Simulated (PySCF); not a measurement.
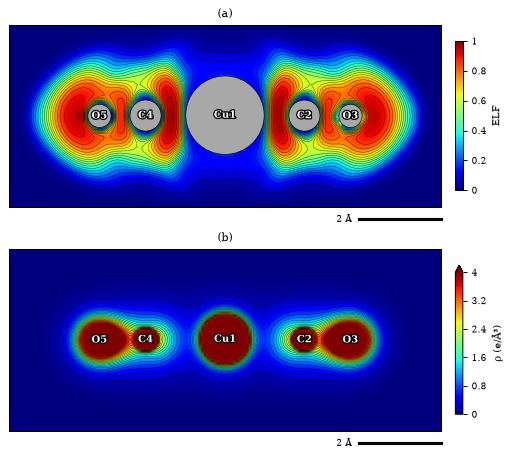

Figure 1: C2CuO2 (SMILES [O+]#[C-]->[Cu+]<-[C-]#[O+]) (charge +1). (a) electron localisation function; (b) electron density on a plane that holds the molecular axis. Grey discs cover the atomic cores in the ELF map.

Geometry: PBE0-D3(BJ)/def2-SVP.

The calculation used wB97X-D/def2-SVPD, SCF density, gas phase (PySCF 2.14.0).

```xyz
5

Cu    0.0027    0.0107   -0.0004
C     0.0040    0.0112    1.9257
O    -0.0007    0.0120    3.0431
C    -0.0010   -0.0091   -1.9256
O    -0.0050   -0.0248   -3.0428
```

**Describe what can be read from this map.**

Atoms in the plane: Cu, C and O.
C–O (1.12 Å): ρ is about 4.2 e/Å³ halfway; the ELF peaks at about 0.90 between the atoms (a multiple bond).
C–Cu (1.93 Å): ρ at the midpoint is about 0.69 e/Å³; the ELF peaks at about 0.95 in the valence shell of C, 0.6 Å from its nucleus, and is about 0.25 at the midpoint.
The ELF also peaks beside O3 and O5, away from the bonds: lone-pair regions.

Timing: the TDDFT wB97X-D/def2-SVPD run behind this (5 atoms in its input) took 41 s (wall time) on one thread (processor not recorded).
